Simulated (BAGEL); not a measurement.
**FCI/STO-3G (density fitting with qzvpp-jkfit) run of [CH3]− (SMILES [CH3-])**

What is the vertical singlet–triplet gap of [CH3]− at FCI/STO-3G (density fitting with qzvpp-jkfit)? 

Program for the calculation: BAGEL 1.2.2.

## 1. The structure to begin with

[CH3]− has 4 atoms, charge -1, and is taken as a singlet. SMILES: `[CH3-]`. Geometry: relaxed at GFN2-xTB.

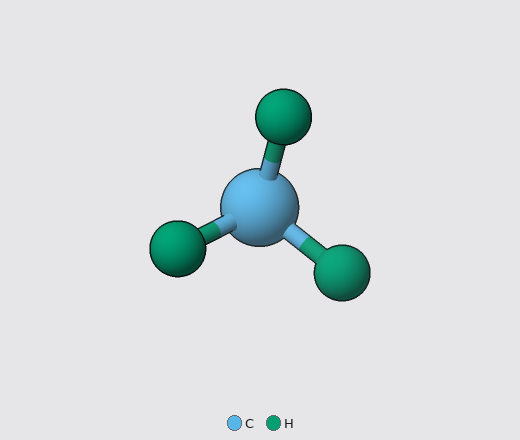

Viewed from a chosen angle; carbon blue, hydrogen teal.

## 2. The energy at FCI/STO-3G (density fitting with qzvpp-jkfit)

The input, calc.json:

```json
{ "bagel" : [

{
  "title" : "molecule",
  "basis" : "sto-3g",
  "df_basis" : "qzvpp-jkfit",
  "angstrom" : true,
  "geometry" : [
    { "atom" : "C", "xyz" : [   -0.165700,   -0.175660,    0.295830 ] },
    { "atom" : "H", "xyz" : [    0.142150,    0.916260,    0.459990 ] },
    { "atom" : "H", "xyz" : [   -0.786170,   -0.102480,   -0.665750 ] },
    { "atom" : "H", "xyz" : [    0.809720,   -0.638120,   -0.090080 ] }
  ]
},
{ "title" : "hf", "charge" : -1 },
{ "title" : "fci", "nstate" : 1, "charge" : -1, "ncore" : 1 }

]}
```

Started as:

```bash
$ BAGEL_NUM_THREADS=1 BAGEL calc.json > calc.out
```

Output:

```text
* using 1 threads per process

  ===============================================================
  ===============================================================

  *** Geometry ***

  { "atom" : "C", "xyz" : [     -0.313128,     -0.331949,      0.559038 ] },
  { "atom" : "H", "xyz" : [      0.268625,      1.731480,      0.869255 ] },
  { "atom" : "H", "xyz" : [     -1.485646,     -0.193659,     -1.258085 ] },
  { "atom" : "H", "xyz" : [      1.530149,     -1.205872,     -0.170227 ] },

  Number of auxiliary basis functions:      129

  Since a DF basis is specified, we compute 2- and 3-index integrals:
    o Being stored without compression. Storage requirement is 0.000 GB

  Number of basis functions:        8
  Number of electrons      :        9

    * METHOD: MOLECULE                             0.01

  *** RHF ***

  === Nuclear Repulsion ===
     9.2005162231

      * DIIS with orbital gradients will be used.

  === RHF iteration (sto-3g) ===
      0        -38.79106190          0.04531988           0.00
      1        -38.83108711          0.00518916           0.00
      2        -38.83221521          0.00140378           0.00
      3        -38.83240896          0.00007067           0.00
      4        -38.83240926          0.00000793           0.00
      5        -38.83240926          0.00000024           0.00
      6        -38.83240926          0.00000001           0.00
    * SCF iteration converged.

    * Permanent dipole moment:
           (   -0.218979,    -0.232345,     0.390402) a.u.

    * METHOD: HF                                   0.02

  ---------------------------
        FCI calculation
  ---------------------------

  Performs exactly the same way as Knowles & Handy 1984 CPL

  o alpha-beta strings
      length:            70
  o size of the space
      determinant space:  1225
      spin-adapted space: 490

  o single displacement lists (alpha)
      length:           560
  o single displacement lists (beta)
      length:           560

     guess   0:   closed 1111...              open .......

  === FCI iteration ===

      0  0       -38.83240926     9.42e-03      0.00
      1  0       -38.89283747     2.60e-03      0.00
      2  0       -38.89598347     6.06e-04      0.00
      3  0       -38.89613340     1.08e-04      0.00
      4  0       -38.89613951     2.77e-05      0.00
      5  0       -38.89613991     5.39e-06      0.00
      6  0       -38.89613993     9.72e-07      0.00
      7  0       -38.89613993     1.99e-07      0.00
      8  0       -38.89613993     4.70e-08      0.00
      9  0       -38.89613993     1.04e-08      0.00
     10  0       -38.89613993     1.71e-09      0.00
     11  0       -38.89613993     2.81e-10      0.00
     12  0 *     -38.89613993     4.69e-11      0.00

     * ci vector, state   0, <S^2> = 0.0000
       2222...     0.9805585542
       22.22..    -0.0683967732
       2.22.2.    -0.0683331336

    * METHOD: FCI                                  0.01

  ===============================================================
```

It took 0.2 s on 1 thread of Arm Neoverse V2, shared host.

## 3. The triplet, same level

The input, calc.json:

```json
{ "bagel" : [

{
  "title" : "molecule",
  "basis" : "sto-3g",
  "df_basis" : "qzvpp-jkfit",
  "angstrom" : true,
  "geometry" : [
    { "atom" : "C", "xyz" : [      -0.165700,      -0.175660,       0.295830 ] },
    { "atom" : "H", "xyz" : [       0.142150,       0.916260,       0.459990 ] },
    { "atom" : "H", "xyz" : [      -0.786170,      -0.102480,      -0.665750 ] },
    { "atom" : "H", "xyz" : [       0.809720,      -0.638120,      -0.090080 ] }
  ]
},

{
  "title" : "hf",
  "charge" : -1
},

{
  "title" : "fci",
  "nstate" : 1,
  "charge" : -1,
  "ncore" : 1,
  "nspin" : 2
}

]}
```

Started as:

```bash
$ BAGEL_NUM_THREADS=1 BAGEL calc.json > calc.out
```

Output:

```text
* using 1 threads per process

  ===============================================================
  ===============================================================

  *** Geometry ***

  { "atom" : "C", "xyz" : [     -0.313128,     -0.331949,      0.559038 ] },
  { "atom" : "H", "xyz" : [      0.268625,      1.731480,      0.869255 ] },
  { "atom" : "H", "xyz" : [     -1.485646,     -0.193659,     -1.258085 ] },
  { "atom" : "H", "xyz" : [      1.530149,     -1.205872,     -0.170227 ] },

  Number of auxiliary basis functions:      129

  Since a DF basis is specified, we compute 2- and 3-index integrals:
    o Being stored without compression. Storage requirement is 0.000 GB

  Number of basis functions:        8
  Number of electrons      :        9

    * METHOD: MOLECULE                             0.01

  *** RHF ***

  === Nuclear Repulsion ===
     9.2005162231

      * DIIS with orbital gradients will be used.

  === RHF iteration (sto-3g) ===
      0        -38.79106190          0.04531988           0.00
      1        -38.83108711          0.00518916           0.00
      2        -38.83221521          0.00140378           0.00
      3        -38.83240896          0.00007067           0.00
      4        -38.83240926          0.00000793           0.00
      5        -38.83240926          0.00000024           0.00
      6        -38.83240926          0.00000001           0.00
    * SCF iteration converged.

    * Permanent dipole moment:
           (   -0.218979,    -0.232345,     0.390402) a.u.

    * METHOD: HF                                   0.02

  ---------------------------
        FCI calculation
  ---------------------------

  Performs exactly the same way as Knowles & Handy 1984 CPL

  o alpha-beta strings
      length:            56
  o size of the space
      determinant space:  735
      spin-adapted space: 588

  o single displacement lists (alpha)
      length:           315
  o single displacement lists (beta)
      length:           525

     guess   0:   closed 111....              open ...11..

  === FCI iteration ===

      0  0       -38.43905997     1.05e-02      0.00
      1  0       -38.49474328     2.67e-03      0.00
      2  0       -38.49732442     5.63e-04      0.00
      3  0       -38.49747158     1.77e-04      0.00
      4  0       -38.49748885     6.07e-05      0.00
      5  0       -38.49749082     2.43e-05      0.00
      6  0       -38.49749110     7.65e-06      0.00
      7  0       -38.49749113     2.63e-06      0.00
      8  0       -38.49749114     2.00e-06      0.00
      9  0       -38.49749115     3.01e-06      0.00
     10  0       -38.49749117     4.15e-06      0.00
     11  0       -38.49749120     7.05e-06      0.00
     12  0       -38.49749144     1.87e-05      0.00
     13  0       -38.49749179     1.11e-05      0.00
     14  0       -38.49749184     3.18e-06      0.00
     15  0       -38.49749185     8.40e-07      0.00
     16  0       -38.49749185     2.05e-07      0.00
     17  0       -38.49749185     6.58e-08      0.00
     18  0       -38.49749185     2.03e-08      0.00
     19  0       -38.49749185     5.85e-09      0.00
    ** throwing out 1 trial vectors **
     20  0       -38.49749185     1.69e-09      0.00
    ** throwing out 1 trial vectors **
     21  0       -38.49749185     4.53e-10      0.00
    ** throwing out 1 trial vectors **
     22  0       -38.49749185     1.02e-10      0.00
    ** throwing out 1 trial vectors **
     23  0 *     -38.49749185     2.20e-11      0.00

     * ci vector, state   0, <S^2> = 2.0000
       222aa..    -0.9722559652
       2.2aa2.     0.0710389275
       222a.a.    -0.0545268755
       22a2..a    -0.0529475059

    * METHOD: FCI                                  0.01

  ===============================================================
```

It took 0.2 s on 1 thread of Arm Neoverse V2, shared host.

## 4. Outcome

Level: FCI/STO-3G (density fitting with qzvpp-jkfit), 1 core orbital frozen.

| quantity | value |
| --- | --- |
| singlet: total energy | -38.89614 Eh |
| triplet: total energy | -38.49749 Eh |
| vertical energy of the triplet above the singlet | 10.848 eV |

At this shape the triplet lies 10.85 eV (1047 kJ/mol) above the singlet. For an anion a state so high probably lies above electron detachment. In a minimal basis such a difference can be off by several eV, whatever the method.
